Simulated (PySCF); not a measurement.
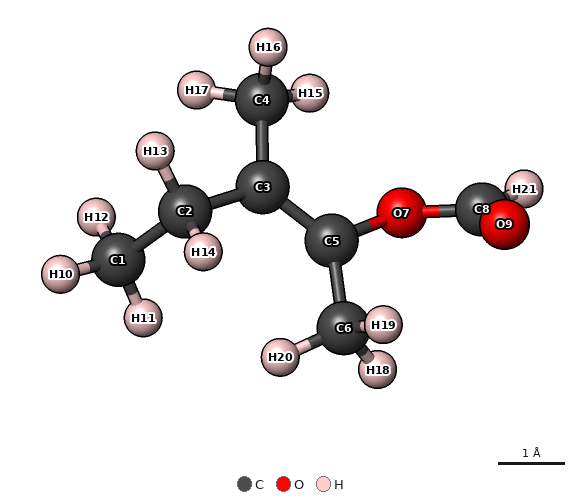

This is the input geometry for a relaxation of C7H12O2. The picture is a ball-and-stick view, seen at a tilt.

The start comes from GFN2-xTB. Its atoms were then displaced at random by about 0.01 Å.

The calculation used PBE0-D3(BJ)/def2-SVP geometry optimisation, gas phase (PySCF 2.14.0, density-fitted response routines).

```xyz
21

C    -2.4050   -0.7758   -0.4140
C    -1.5235   -0.2417    0.6994
C    -0.3365    0.4779    0.1380
C    -0.4621    1.9543   -0.0816
C     0.8182   -0.1558   -0.1524
C     1.1199   -1.6001    0.0287
O     1.8888    0.6036   -0.7026
C     3.0737    0.6132   -0.1168
O     3.3750    0.0700    0.9234
H    -3.2966   -1.2561    0.0096
H    -1.8988   -1.4537   -1.0450
H    -2.7658    0.0735   -1.0317
H    -2.1100    0.4708    1.3137
H    -1.2267   -1.0679    1.3396
H     0.3000    2.3494   -0.6886
H    -0.5058    2.4894    0.8862
H    -1.4461    2.1506   -0.5724
H     1.7507   -1.9342   -0.7813
H     1.6623   -1.7796    0.9654
H     0.1905   -2.1902    0.0380
H     3.7268    1.2247   -0.7327
```

### What does the optimiser find from here?

O9 moves most after the best rigid fit: 0.36 Å. By element the largest moves are O 0.36 Å, H 0.30 Å, C 0.15 Å. Among the contacts that change: C1–H11 1.055 → 1.101 Å, C4–H15 1.051 → 1.096 Å, C8–H21 1.086 → 1.110 Å, C6–H18 1.080 → 1.102 Å. Among the angles between lasting bonds that change: C3–C4–H17 108.2° → 110.6°, C2–C1–H12 109.1° → 111.6°, C1–C2–C3 110.8° → 113.1°. After 12 geometry steps the energy has fallen by 4.50 kcal/mol. The run took 2.7 min on 1 thread of INTEL(R) XEON(R) PLATINUM 8581C CPU @ 2.30GHz, on a shared host.

Step by step:

```tsv
step	E − E(0), kcal/mol
0	0.00
1	-3.74
2	-3.52
3	-4.23
4	-3.93
5	-4.15
6	-4.26
7	-4.30
8	-4.33
9	-4.39
10	-4.45
11	-4.49
12	-4.50
```

Final geometry:

```xyz
21

C    -2.5072   -0.6671   -0.3996
C    -1.4955   -0.2810    0.6769
C    -0.2869    0.4298    0.1245
C    -0.4575    1.8965   -0.1310
C     0.8581   -0.2148   -0.1451
C     1.1708   -1.6628    0.0211
O     1.9037    0.5160   -0.7309
C     3.0229    0.7183   -0.0285
O     3.2305    0.3570    1.0914
H    -3.4074   -1.1204    0.0429
H    -2.0728   -1.3919   -1.1053
H    -2.8297    0.2079   -0.9849
H    -1.9800    0.3862    1.4103
H    -1.1980   -1.1761    1.2425
H     0.3783    2.3218   -0.6990
H    -0.5456    2.4449    0.8225
H    -1.3878    2.0879   -0.6903
H     1.5934   -2.0598   -0.9157
H     1.9219   -1.8065    0.8134
H     0.2784   -2.2489    0.2676
H     3.7392    1.2851   -0.6598
```

The end point in the same view:

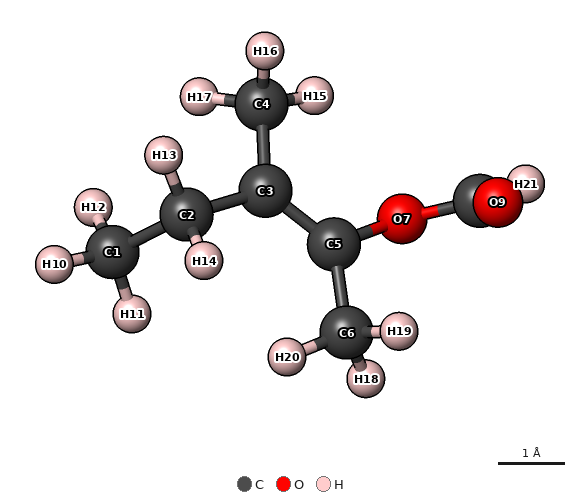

Hardware: one thread of Intel Xeon Platinum 8581C. The machine was shared with other jobs.
